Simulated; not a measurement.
# Ta7N8 defect cell, Ta8N7 defect cell, Ta8N7O defect cell and more: relaxing cell and atoms, part 3 of 4

Aim: for Ta7N8 defect cell, Ta8N7 defect cell, Ta8N7O defect cell and more, 4 runs in a chain (relaxing cell and atoms).

DFT PBE, scalar-relativistic, plane waves, PAW. Earlier steps stand in the parts before.

**4. Relaxing cell and atoms: Ta8N7O defect cell**

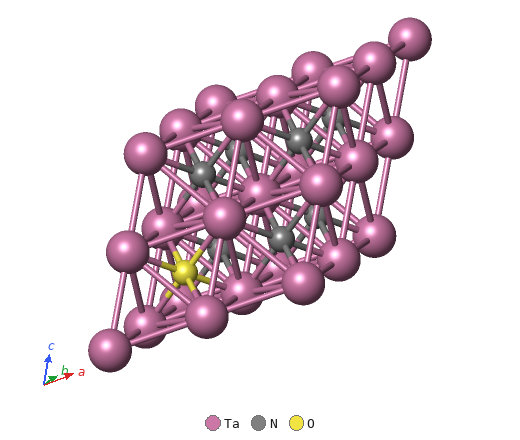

The structure of this step (tantalum pink, nitrogen grey, oxygen yellow).

The input, input.yaml:

```yaml
crystal:
  lattice:
    - [0.0, 4.4, 4.4]
    - [4.4, 0.0, 4.4]
    - [4.4, 4.4, 0.0]
  atoms:
    - { symbol: Ta, position: [0.0, 0.0, 0.0] }
    - { symbol: Ta, position: [0.0, 0.0, 0.5] }
    - { symbol: Ta, position: [0.0, 0.5, 0.0] }
    - { symbol: Ta, position: [1.0, 0.5, 0.5] }
    - { symbol: Ta, position: [0.5, 0.0, 0.0] }
    - { symbol: Ta, position: [0.5, 1.0, 0.5] }
    - { symbol: Ta, position: [0.5, 0.5, 0.0] }
    - { symbol: Ta, position: [0.5, 0.5, 0.5] }
    - { symbol: "N", position: [0.25, 0.25, 0.75] }
    - { symbol: "N", position: [0.25, 0.75, 0.25] }
    - { symbol: "N", position: [0.25, 0.75, 0.75] }
    - { symbol: "N", position: [0.75, 0.25, 0.25] }
    - { symbol: "N", position: [0.75, 0.25, 0.75] }
    - { symbol: "N", position: [0.75, 0.75, 0.25] }
    - { symbol: "N", position: [0.75, 0.75, 0.75] }
    - { symbol: O, position: [0.25, 0.25, 0.25] }
scf:
  occupations: { method: gaussian, width: 0.1 }
output:
  forces: true
  stress: false
  eigenvalues: true
hamiltonian:
  xc: pbe
kpoints:
  mp_grid: { grid: [8, 8, 8] }
relax:
  f_tol: 0.01
  max_steps: 60
  cell: { stress_tol: 0.05 }
```

On the command line:

```bash
$ dft run input.yaml --threads 4 --pin off --max-ram 10240MiB --backend cpu --events-out ev --progress --plain --runs-dir out
```

Log:

```text
Warning: RAYON_NUM_THREADS=4 ignored (pool sized by the plan → 4); use --threads N
Engine: dft, x86_64-unknown-linux-gnu
Pseudopotentials: kind: paw
Pseudopotential: Ta, paw, valence charge 13, recommended cutoff 420 eV (normal), Ta.paw
Pseudopotential: N, paw, valence charge 5, recommended cutoff 420 eV (normal), N.paw
Pseudopotential: O, paw, valence charge 6, recommended cutoff 420 eV (normal), O.paw
Functional definition: PBE
  parameter kappa = 0.804
  parameter beta = 0.06672455060314922
  exchange = pbe_x(kappa = kappa, mu = beta*pi^2/3)
  correlation = pbe_c(beta = beta)
Crystal: 16 atoms, lattice volume = 170.368 Å³
Basis set: ecut = 420 eV, 3383 PW (Γ), exchange–correlation on 90×90×90 points (8 copies of the dense FFT grid, shifted against one another)
Bands: 89, of which v1, the nominal top of the filled ones, is band 73 counted from 1 (72 counted from 0)
Symmetry: 48 space group operations
Space group: Fm-3m (ITA 225), of the structure as read, at distance tolerance 5.5e-5 Å
k-points: 29 of 512
Non-local potential: Ta, projectors of the file, l = 0: 3, l = 1: 2, l = 2: 2, l = 3: 1
Non-local potential: N, projectors of the file, l = 0: 2, l = 1: 2, l = 2: 1
Non-local potential: O, projectors of the file, l = 0: 2, l = 1: 2, l = 2: 1
PAW form: soft (Blöchl's): semilocal exchange-correlation on the pseudo side does not see the compensation charge
PAW one-centre angular grid: Ta, 590 points (default); XC on 64 Gauss nodes
PAW one-centre angular grid: N, 110 points (default); XC on 64 Gauss nodes
PAW one-centre angular grid: O, 110 points (default); XC on 64 Gauss nodes
Initial density: superposition of atomic densities (neutral atoms: chi_scale 0, normalization atom), corrected by the library's trained network
Initial wavefunctions: pseudopotential atomic-orbital guess
Functional: x = pbe(κ = 0.804, μ = 0.2195149727645171), c = pbe(β = 0.06672455060314922)
SCF iter   1: F=—  HF=-82724.407221 eV  |F-HF|=—  |Δ(HF+E_count)|=         —  Δρ=3.32e-3  dr2=2.36e-2  ethr=1.77e-3  ⟨swp⟩=5.5  Hψ=9790  notcnv=0
preconditioner: auto → Kerker (q_TF=auto, 2.656 Å⁻¹)  [metal: Δε(μ)=0.006 eV  Ē_g=9.794 eV  σ=0.100 eV  W_gap=0.03  n_scr=58 (ndim 8)  ℏωp=25.6 eV  f_vac=0.000  D(μ)=7.70/eV (n_scr^D=64)]
SCF iter   2: F=—  HF=-82724.402968 eV  |F-HF|=—  |Δ(HF+E_count)|=   4.25e-3  Δρ=1.68e-3  dr2=6.39e-3  ethr=1.63e-5  ⟨swp⟩=2.0  Hψ=3729  notcnv=0
SCF iter   3: F=—  HF=-82724.402419 eV  |F-HF|=—  |Δ(HF+E_count)|=   5.48e-4  Δρ=4.62e-4  dr2=5.53e-4  ethr=4.41e-6  ⟨swp⟩=2.0  Hψ=3319  notcnv=0
SCF iter   4: F=—  HF=-82724.402256 eV  |F-HF|=—  |Δ(HF+E_count)|=   1.64e-4  Δρ=1.26e-4  dr2=4.90e-5  ethr=3.81e-7  ⟨swp⟩=2.0  Hψ=3336  notcnv=0
SCF iter   5: F=—  HF=-82724.402471 eV  |F-HF|=—  |Δ(HF+E_count)|=   2.16e-4  Δρ=3.54e-5  dr2=3.28e-6  ethr=3.38e-8  ⟨swp⟩=2.0  Hψ=3428  notcnv=0
SCF iter   6: F=—  HF=-82724.402471 eV  |F-HF|=—  |Δ(HF+E_count)|=   4.01e-7  Δρ=9.47e-6  dr2=1.30e-7  ethr=2.26e-9  ⟨swp⟩=2.0  Hψ=3419  notcnv=0
SCF iter   7: F=-82724.402471 eV  HF=-82724.402471 eV  |F-HF|=5.54e-9  |Δ(HF+E_count)|=   1.49e-8  Δρ=2.38e-6  dr2=8.38e-9  ethr=6.90e-11  ⟨swp⟩=9.4  Hψ=10546  notcnv=0
SCF 1 converged in 7 iterations: F = -82724.402471 eV  dr2 = 8.38e-9
relax step   1: F+E_penalty+E_count = -82724.40247059 eV  Δ(F+E_penalty+E_count) = +0.000e0 eV  max|allowed force component| = 1.025e0 eV/Å  Δτ_max = 0.0000 Å  P = +5.047 GPa  Ω = 170.368 Å³  (7 SCF iters, dr2 threshold 1.00e-7 eV, accepted)
[... from here on, the SCF cycles and remarks between the steps are left out ...]
relax step   2: F+E_penalty+E_count = -82724.63937161 eV  Δ(F+E_penalty+E_count) = -2.369e-1 eV  max|allowed force component| = 5.208e-1 eV/Å  Δτ_max = 0.0443 Å  P = -1.600 GPa  Ω = 174.087 Å³  energy of the carried Pulay correction = -1.191e-2 eV  (6 SCF iters, dr2 threshold 1.60e-6 eV, accepted)
relax step   3: F+E_penalty+E_count = -82724.69062852 eV  Δ(F+E_penalty+E_count) = -5.126e-2 eV  max|allowed force component| = 7.796e-2 eV/Å  Δτ_max = 0.0356 Å  P = -0.359 GPa  Ω = 173.971 Å³  energy of the carried Pulay correction = -1.155e-2 eV  (6 SCF iters, dr2 threshold 1.60e-6 eV, accepted)
relax step   4: F+E_penalty+E_count = -82724.69286584 eV  Δ(F+E_penalty+E_count) = -2.237e-3 eV  max|allowed force component| = 7.230e-3 eV/Å  Δτ_max = 0.0051 Å  P = -0.068 GPa  Ω = 173.716 Å³  energy of the carried Pulay correction = -1.074e-2 eV  (6 SCF iters, dr2 threshold 3.80e-7 eV, accepted)
relax step   5: F+E_penalty+E_count = -82724.69297582 eV  Δ(F+E_penalty+E_count) = -1.100e-4 eV  max|allowed force component| = 3.448e-4 eV/Å  Δτ_max = 0.0004 Å  P = +0.001 GPa  Ω = 173.685 Å³  energy of the carried Pulay correction = -1.064e-2 eV  (6 SCF iters, dr2 threshold 1.15e-8 eV, accepted)
relax step   6: F+E_penalty+E_count = -82724.70465330 eV  Δ(F+E_penalty+E_count) = -1.168e-2 eV  max|allowed force component| = 5.081e-4 eV/Å  Δτ_max = 0.0000 Å  P = +0.105 GPa  Ω = 173.685 Å³  stress off target by 1.05e-1 GPa  SCF on the basis re-selected at this cell (its energy is not comparable with the rows above)  (6 SCF iters)
relax step   7: F+E_penalty+E_count = -82724.70448853 eV  Δ(F+E_penalty+E_count) = +1.648e-4 eV  max|allowed force component| = 3.500e-5 eV/Å  Δτ_max = 0.0001 Å  P = +0.002 GPa  Ω = 173.743 Å³  energy of the carried Pulay correction = -1.840e-4 eV  (6 SCF iters, dr2 threshold 2.78e-8 eV, accepted)
relax step   8: F+E_penalty+E_count = -82724.70478401 eV  Δ(F+E_penalty+E_count) = -2.955e-4 eV  max|allowed force component| = 2.747e-5 eV/Å  Δτ_max = 0.0000 Å  P = +0.003 GPa  Ω = 173.743 Å³  stress off target by 2.51e-3 GPa  SCF on the basis re-selected at this cell (its energy is not comparable with the rows above)  (8 SCF iters)
basis re-selected at this cell: Δ(F+E_penalty+E_count) = -2.955e-4 eV, ΔP = +0.001 GPa vs the last step (what re-selecting the basis moved, of the pressure what is left beyond the Pulay correction that the steps carried, after the strain that the cell walked since its last selection, with what the two solves' SCF thresholds leave and, on support functions, any second-order correction that the steps lacked; it is no measure of the basis error at this ecutwfc). This SCF's stress stands 2.51e-3 GPa from its target on what of the cell is left free (relax.cell.stress_tol is 5.00e-2 GPa) and its largest allowed force component is 2.75e-5 eV/Å (relax.f_tol is 1.00e-2 eV/Å): within both
SCF converged after 8 iterations
Free energy (F): -82724.704784 eV
Harris-Foulkes:  -82724.704784 eV  (|F-HF|=0.00e0)
Internal energy: -82724.663388 eV  (E = F + TS)
E sigma→0 (E₀):  -82724.684086 eV
Entropy (-TS):   -0.041396 eV (-2.587 meV/atom)
Fermi energy:    21.275049 eV
--- Per-component energies (eV) ---
  E_band       = -415.828685
  E_kinetic    = 4048.641605
  E_local      = -4918.688669  (includes V_loc(G=0)·N_el)
  E_nonlocal   = 481.759730
  E_hartree    = 1663.029015
  E_xc         = -2252.596228
  E_vxc        = -2276.179642  (∫ρ·V_xc dr)
  E_paw        = -68224.749570  (= ΣΔE_a)
  E_vpaw       = -1077.423845  (= ΣTr[D̂ρ^β])
  E_aug_tail   = 0.004105  (compensation charges beyond the density's cutoff)
  E_ewald      = -13522.063377
  E_smearing   = -0.041396  (= −TS)
  E_closure    = -0.000000  (closes the sum)
  Σ components = -82724.704784   (vs F -82724.704784, Δ=0.00e0)
--- Forces (eV/Å), atoms counted from 1 ---
  atom   1  Ta    -0.00000000    -0.00000000    -0.00000000
  atom   2  Ta     0.00000000     0.00000000    -0.00002747
  atom   3  Ta     0.00000000    -0.00002747     0.00000000
  atom   4  Ta     0.00002747    -0.00000000    -0.00000000
  atom   5  Ta    -0.00002747     0.00000000     0.00000000
  atom   6  Ta    -0.00000000     0.00002747    -0.00000000
  atom   7  Ta    -0.00000000    -0.00000000     0.00002747
  atom   8  Ta     0.00000000     0.00000000     0.00000000
  atom   9  N      0.00000000    -0.00000000     0.00000000
  atom  10  N      0.00000000     0.00000000    -0.00000000
  atom  11  N      0.00000000    -0.00000000     0.00000000
  atom  12  N      0.00000000     0.00000000     0.00000000
  atom  13  N      0.00000000    -0.00000000    -0.00000000
  atom  14  N      0.00000000    -0.00000000    -0.00000000
  atom  15  N      0.00000000    -0.00000000     0.00000000
  atom  16  O      0.00000000     0.00000000    -0.00000000
  max |Σ_I F_I| component: 1.19e-17 eV/Å
--- Stress (GPa, compression-positive) ---
        0.002506       0.000000       0.000000
        0.000000       0.002506       0.000000
        0.000000       0.000000       0.002506
  P = ⅓ Tr σ = 0.0025 GPa (0.025 kbar)
--- Band table (eV; the first three rows and the last of 29) ---
  k-point 0: bands = ["-48.2468", "-48.2014", "-48.2014", "-48.2014", "-48.1827", "-48.1827", "-48.1316", "-48.1244", "-15.4254", "-15.2754", "-15.2754", "-15.2754", "-15.1934", "-15.1934", "-15.1934", "-14.7703", "-14.7703", "-14.7703", "-14.7562", "-14.7562", "-14.7562", "-14.6358", "-14.6358", "-14.5602", "-14.5602", "-14.5602", "-14.5379", "-14.5379", "-14.5379", "-14.4870", "-14.4870", "-14.4870", "-0.5728", "2.8277", "3.8178", "3.8178", "3.8962", "5.4615", "5.4615", "5.4615", "10.8090", "10.8090", "10.8090", "11.0730", "13.1860", "13.1860", "13.1860", "13.8335", "13.8335", "13.8335", "13.8499", "13.8499", "14.3018", "14.3018", "14.3018", "15.8127", "15.8127", "15.8127", "15.9066", "15.9066", "15.9066", "16.6444", "16.6444", "16.6444", "17.2852", "17.2852", "17.2852", "19.1971", "19.1971", "19.1971", "21.3390", "21.3390", "21.7975", "22.8570", "22.8570", "22.8570", "23.0702", "23.0828", "23.0828", "23.0828", "23.1255", "23.1255", "23.1722", "23.1722", "23.1722", "23.2882", "23.2882", "23.3822", "23.5137"]
[... 3 lines left out ...]
--- Relaxed structure (6 steps of the walk, 6 accepted, 2 SCFs on fresh bases) ---
  F+E_penalty+E_count = -82724.70478401 eV   max|allowed force component| = 2.747e-5 eV/Å   (the final SCF, on the basis selected at the relaxed cell)
  cell:  # Å, volume = 173.7433 Å³
    - [3.285320578571868e-33, 4.428867901267231, 4.428867901267231]
    - [4.428867901267231, 2.1388621808215154e-33, 4.428867901267231]
    - [4.428867901267231, 4.428867901267231, 1.2483661480594195e-33]
  atoms:
    - { symbol: Ta, position: [3.4497341851811493e-19, -1.3552527156068748e-19, -1.478457507934779e-19] }
    - { symbol: Ta, position: [-0.008551952826064439, -0.008551952826064439, 0.5085519528260645] }
    - { symbol: Ta, position: [-0.008551952826064413, 0.5085519528260645, -0.00855195282606444] }
    - { symbol: Ta, position: [0.9914480471739355, 0.5085519528260645, 0.5085519528260645] }
    - { symbol: Ta, position: [0.5085519528260645, -0.008551952826064413, -0.00855195282606444] }
    - { symbol: Ta, position: [0.5085519528260645, 0.9914480471739355, 0.5085519528260645] }
    - { symbol: Ta, position: [0.5085519528260645, 0.5085519528260645, -0.008551952826064468] }
    - { symbol: Ta, position: [0.5, 0.5, 0.5] }
    - { symbol: N, position: [0.25, 0.25, 0.75] }
    - { symbol: N, position: [0.25, 0.75, 0.25] }
    - { symbol: N, position: [0.25, 0.75, 0.75] }
    - { symbol: N, position: [0.75, 0.25, 0.25] }
    - { symbol: N, position: [0.75, 0.25, 0.75] }
    - { symbol: N, position: [0.75, 0.75, 0.25] }
    - { symbol: N, position: [0.75, 0.75, 0.75] }
    - { symbol: O, position: [0.25, 0.25, 0.25] }
```

Wall time 45 s (4 threads of Intel Xeon Platinum 8488C (Sapphire Rapids), shared host); peak memory 0.92 GiB.

Step by step:

```csv
step,E - E(step 1) (eV/cell),largest force component (eV/Å),pressure (GPa),volume (Å³)
1,0.0000,1.0254,5.05,170.37
2,-0.2369,0.5208,-1.60,174.09
3,-0.2882,0.0780,-0.36,173.97
4,-0.2904,0.0072,-0.07,173.72
5,-0.2905,0.0003,0.00,173.69
6,-0.3022,0.0005,0.11,173.69
7,-0.3020,0.0000,0.00,173.74
8,-0.3023,0.0000,0.00,173.74
```

Step 1 is the start. Steps 6, 8 each repeat the geometry before them on a plane-wave basis chosen anew, so the energy can jump there without any move.

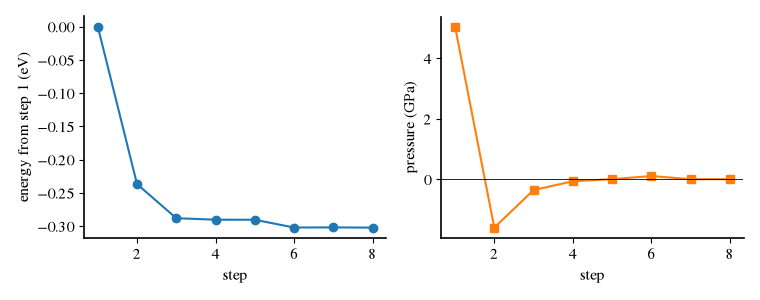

Energy and pressure along the relaxation.

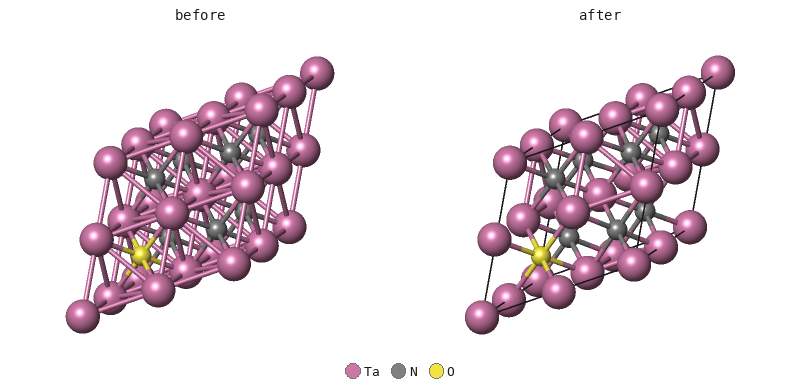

Before and after, at one scale.

|  | before | after | change |
| --- | --- | --- | --- |
| a (Å) | 6.223 | 6.263 | +0.7 % |
| b (Å) | 6.223 | 6.263 | +0.7 % |
| c (Å) | 6.223 | 6.263 | +0.7 % |
| volume (Å³/atom) | 10.65 | 10.86 | +2.0 % |
| shortest distance (Å) | 2.200 | 2.139 | -2.8 % |
| space group (0.01 Å) | Fm-3m | Fm-3m | same |

Forces and stress were held to the start's 48 operations: a distortion of lower symmetry was not tested.

[end of part 3 of 4]
